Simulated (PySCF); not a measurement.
**PH2 (SMILES [PH2]) at UHF/STO-3G**

Aim: the vertical doublet–quartet gap of PH2 at UHF/STO-3G, from 2 runs. Input form: a Python script.

The results are computed with PySCF 2.14.0.

4 further runs of the same task are left out: 4 set aside as unsound or not needed. Runs told in other sessions of the task aren't counted.

## 1. The molecule

PH2: 3 atoms, total charge 0, spin state doublet. As SMILES, `[PH2]`. The shape is that of a GFN2-xTB optimisation.

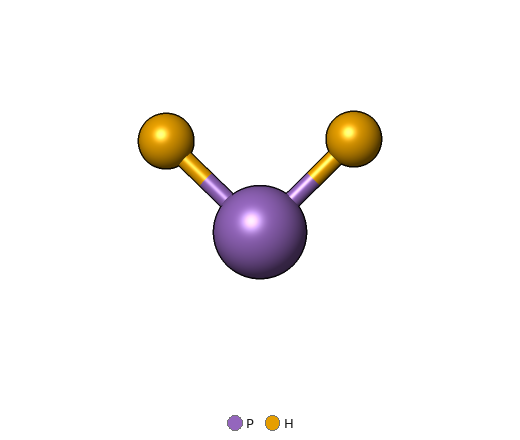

Viewed from a chosen angle; phosphorus purple, hydrogen amber.

## 2. The energy at UHF/STO-3G

File mol.xyz:

```xyz
3
H2P
P      0.514470    -0.302750     0.252680
H      0.111510     1.027360     0.172420
H     -0.625980    -0.724620    -0.425100
```

File job.py:

```python
# [PH2]
from pyscf import gto

system = gto.Mole()
system.atom = 'mol.xyz'
system.max_memory = 1860
system.spin = 1
system.basis = 'sto-3g'
system.verbose = 3
system.build()

mf = system.UHF()
mf.conv_tol = 1e-10
mf.kernel()
if not mf.converged:
    mf = mf.newton().run(mf.mo_coeff, mf.mo_occ)

e_tot = mf.e_tot
print('Final energy', e_tot)
```

Command:

```sh
OMP_NUM_THREADS=1 python job.py
```

Standard output:

```text
converged SCF energy = -338.029392692204  <S^2> = 0.7567187  2S+1 = 2.0067075
Final energy -338.0293926922036
```

It took 0.74 s on 1 thread of Arm Neoverse V1, shared host; peak memory 0.12 GiB.

## 3. The quartet, same level

File job.py:

```python
from pyscf import gto, scf

mol = gto.Mole()
mol.atom = '''
P      0.514470    -0.302750     0.252680
H      0.111510     1.027360     0.172420
H     -0.625980    -0.724620    -0.425100
'''
mol.basis = 'sto-3g'
mol.max_memory = 1860
mol.verbose = 4
mol.spin = 3
mol.build()

mf = scf.UHF(mol)
mf.conv_tol = 1e-10
mf.kernel()
if not mf.converged:
    mf = mf.newton().run(mf.mo_coeff, mf.mo_occ)

e_final = mf.e_tot
print('E(%s) = %.9f' % ('HF', e_final))
```

Command:

```sh
OMP_NUM_THREADS=1 python job.py
```

Standard output:

```text
PySCF version 2.14.0

[INPUT] num. atoms = 3
[INPUT] num. electrons = 17
[INPUT] charge = 0
[INPUT] spin (= nelec alpha-beta = 2S) = 3
[INPUT] symmetry False subgroup None
[INPUT] Mole.unit = angstrom
[INPUT] Symbol           X                Y                Z      unit          X                Y                Z       unit  Magmom
[INPUT]  1 P      0.514470000000  -0.302750000000   0.252680000000 AA    0.972207399305  -0.572114584212   0.477495997155 Bohr   0.0
[INPUT]  2 H      0.111510000000   1.027360000000   0.172420000000 AA    0.210723360150   1.941429031333   0.325826578398 Bohr   0.0
[INPUT]  3 H     -0.625980000000  -0.724620000000  -0.425100000000 AA   -1.182930759455  -1.369333344382  -0.803322575553 Bohr   0.0

nuclear repulsion = 11.6692711396351
number of shells = 7
number of NR pGTOs = 33
number of NR cGTOs = 11
basis = sto-3g
ecp = {}

******** <class 'pyscf.scf.uhf.UHF'> ********
method = UHF
initial guess = minao
damping factor = 0
level_shift factor = 0
DIIS = <class 'pyscf.scf.diis.CDIIS'>
diis_start_cycle = 1
diis_space = 8
diis_damp = 0
SCF conv_tol = 1e-10
SCF conv_tol_grad = None
SCF max_cycles = 50
direct_scf = True
direct_scf_tol = 1e-13
number electrons alpha = 10  beta = 7
Set gradient conv threshold to 1e-05
init E= -337.527330417358
[... the frontier-level lines of each cycle are left out ...]


cycle= 1 E= -337.665070472352  delta_E= -0.138  |g|= 0.0545  |ddm|= 2.37
cycle= 2 E= -337.669058801633  delta_E= -0.00399  |g|= 0.0213  |ddm|= 0.0874
cycle= 3 E= -337.669926598055  delta_E= -0.000868  |g|= 0.00546  |ddm|= 0.0498
cycle= 4 E= -337.669984235856  delta_E= -5.76e-05  |g|= 0.000426  |ddm|= 0.0168
cycle= 5 E= -337.669984546177  delta_E= -3.1e-07  |g|= 0.00016  |ddm|= 0.00104
cycle= 6 E= -337.669984607254  delta_E= -6.11e-08  |g|= 2.02e-05  |ddm|= 0.000704
cycle= 7 E= -337.669984608038  delta_E= -7.84e-10  |g|= 2.27e-06  |ddm|= 9.61e-05
cycle= 8 E= -337.669984608056  delta_E= -1.76e-11  |g|= 2.04e-06  |ddm|= 1.26e-05
Extra cycle  E= -337.669984608071  delta_E= -1.56e-11  |g|= 2.02e-06  |ddm|= 1.15e-05
converged SCF energy = -337.669984608071  <S^2> = 3.7527835  2S+1 = 4.0013915
E(HF) = -337.669984608
```

It took 0.62 s on 1 thread of Arm Neoverse V1, shared host; peak memory 0.099 GiB.

## 4. Outcome

At UHF/STO-3G:

| quantity | value |
| --- | --- |
| doublet: total energy | -338.02939 Eh |
| doublet: dipole moment | 0.45 D |
| doublet: HOMO energy (highest over α and β) | -7.48 eV |
| doublet: LUMO energy (lowest over α and β) | 6.83 eV |
| doublet: ⟨S²⟩ | 0.757 |
| quartet: total energy | -337.66998 Eh |
| quartet: dipole moment | 1.76 D |
| quartet: ⟨S²⟩ | 3.753 |
| vertical energy of the quartet above the doublet | 9.780 eV |

What this shows: At this shape the quartet lies 9.78 eV (226 kcal/mol) above the doublet. In a minimal basis such a difference can be off by several eV, whatever the method. Mulliken charges (quartet) run from -0.19 on H2 to +0.38 on P1; they depend strongly on the basis.
